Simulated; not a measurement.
# Cl on Hf(0001): the work function

The potential energy of an electron, averaged over planes parallel to the surface, for a clean slab of Hf(0001) and one with Cl on its upper face (PBE). Zero is each slab's Fermi level.

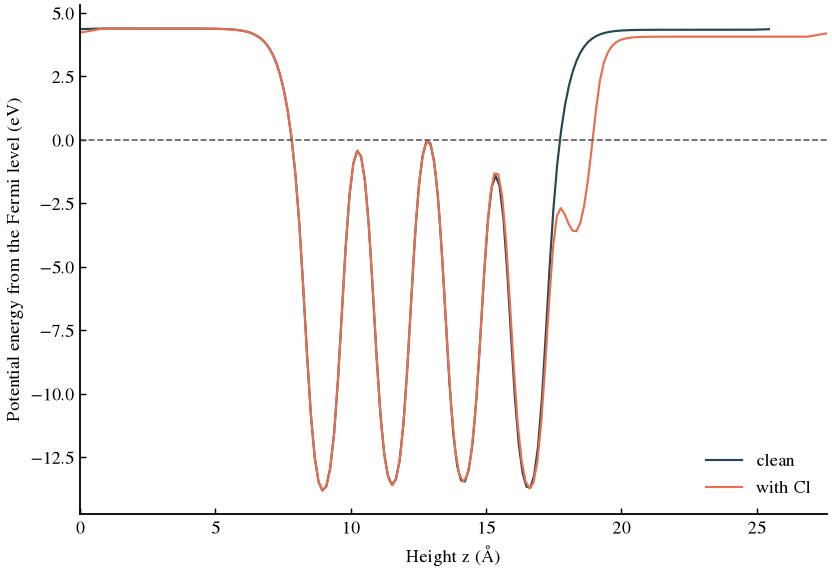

There is one Cl atom to 17.7 Å² of surface. Cl lowers the work function of the covered face from 4.33 to 4.06 eV; the bare lower face of the same slab stays at 4.38 eV. A drop means that the layer carries a dipole with its positive end outwards, of 0.03 e Å for each adsorbate. The slopes at the cell's edges are the counter-step of the dipole correction.

Values given without a source come from calculations.

Run times and hardware (PBE, cutoff 420 eV), all on 4 threads of Arm Neoverse V1, shared host:

| run | formula | atoms | k-mesh | wall time |
| --- | --- | --- | --- | --- |
| relaxation of atoms | Hf | 4 | 12×12×1 | 35 s |
| relaxation of atoms and DOS | Hf8Cl | 18 | 6×6×1 | 15 min |
